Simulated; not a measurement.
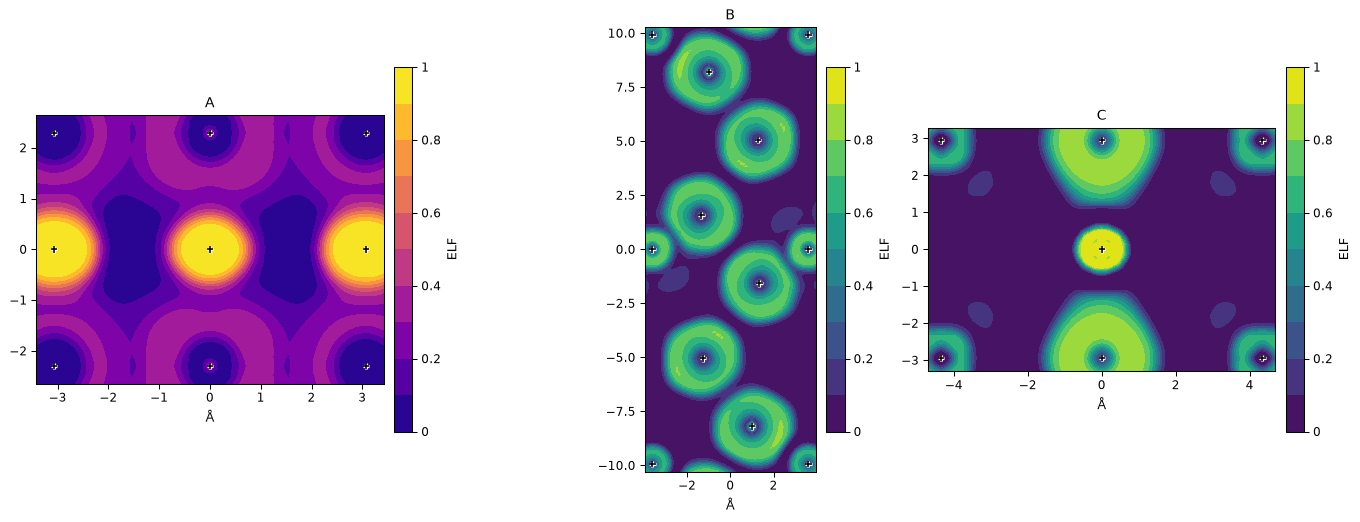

The ELF of 3 systems, each on a plane through atoms (crosses mark nuclei in the plane).

Method: DFT, r2SCAN+rVV10, plane waves, PAW.

System 1: SnGeH6, the (11̄0) plane of the conventional cell. Space group P4/mmm; a cell that goes back to a database of computed crystals (as listed there, or changed since), not necessarily the ambient phase; started from the TiAlNi6-123 prototype, which need not be the ambient phase.

```
Sn Ge H
1.0
     3.24539    0.00000    0.00000
     0.00000    3.24539    0.00000
     0.00000    0.00000    6.13703
Sn Ge H
1 1 6
Direct
  0.00000 0.00000 0.50000
  0.00000 0.00000 0.00000
  0.50000 0.50000 0.00000
  0.50000 0.50000 0.50000
  0.50000 0.00000 0.18968
  0.50000 0.00000 0.81032
  0.00000 0.50000 0.18968
  0.00000 0.50000 0.81032
```

System 2: LiTiCl5, the (110) plane of the conventional cell. Space group P4/mmm; a cell that goes back to a database of computed crystals (as listed there, or changed since), not necessarily the ambient phase; started from the MgPPd5-123 prototype, which need not be the ambient phase; computed without spin polarisation.

System 3: NaNbI6, the (100) plane of the conventional cell. Space group R-3; a cell that goes back to a database of computed crystals (as listed there, or changed since), not necessarily the ambient phase; started from the MgTiF6-148 prototype, which need not be the ambient phase.

```yaml
crystal:
  lattice:
    - [-3.60865, 6.25036, 0.00000]
    - [7.21730, 0.00000, 0.00000]
    - [0.00000, 0.00000, -19.86199]
  atoms:
    - { symbol: Na, position: [0.66667, 0.33333, 0.83333] }
    - { symbol: Na, position: [0.00000, 0.00000, 0.50000] }
    - { symbol: Na, position: [0.33333, 0.66667, 0.16667] }
    - { symbol: Nb, position: [0.33333, 0.66667, 0.66667] }
    - { symbol: Nb, position: [0.66667, 0.33333, 0.33333] }
    - { symbol: Nb, position: [0.00000, 0.00000, 0.00000] }
    - { symbol: I, position: [0.03242, 0.33958, 0.74580] }
    - { symbol: I, position: [0.36575, 0.00624, 0.41247] }
    - { symbol: I, position: [0.69909, 0.67291, 0.07913] }
    - { symbol: I, position: [0.66042, 0.69284, 0.74580] }
    - { symbol: I, position: [0.99376, 0.35951, 0.41247] }
    - { symbol: I, position: [0.32709, 0.02618, 0.07913] }
    - { symbol: I, position: [0.02618, 0.69909, 0.92087] }
    - { symbol: I, position: [0.35951, 0.36575, 0.58753] }
    - { symbol: I, position: [0.69284, 0.03242, 0.25420] }
    - { symbol: I, position: [0.67291, 0.97382, 0.92087] }
    - { symbol: I, position: [0.00624, 0.64049, 0.58753] }
    - { symbol: I, position: [0.33958, 0.30716, 0.25420] }
    - { symbol: I, position: [0.30091, 0.32709, 0.92087] }
    - { symbol: I, position: [0.63425, 0.99376, 0.58753] }
    - { symbol: I, position: [0.96758, 0.66042, 0.25420] }
    - { symbol: I, position: [0.30716, 0.96758, 0.74580] }
    - { symbol: I, position: [0.64049, 0.63425, 0.41247] }
    - { symbol: I, position: [0.97382, 0.30091, 0.07913] }
```

### Which map belongs to which system?

Panel A is system 1, SnGeH6: the plane holds Sn, Ge and H. Sn–H (2.29 Å): the ELF climbs to about 1 towards the hydrogen. Panel B is system 3, NaNbI6: the plane holds Na, Nb and I. Nb–I (2.76 Å): the ELF is about 0.55 at the midpoint. Panel C is system 2, LiTiCl5: the plane holds Li, Ti and Cl. Li–Cl (2.94 Å): the ELF peaks at about 0.85 in the valence shell of Cl, 0.8 Å from its nucleus, and falls to about 0 next to Li: an ionic contact with no shared pair.

Wall-clock times: r2SCAN+rVV10 single point (8 atoms), 6.4 s; r2SCAN+rVV10 relaxation (2 runs, 7 to 8 atoms), 62 to 99 s each. They ran on 4 threads of Arm Neoverse V1. Launch command: `dft run input.yaml --threads 4 --pin off --max-ram 4608MiB --backend cpu --events-out ev --progress --plain --runs-dir out`. This isn't a like-for-like benchmark. The hosts were shared, and the program was a development build.
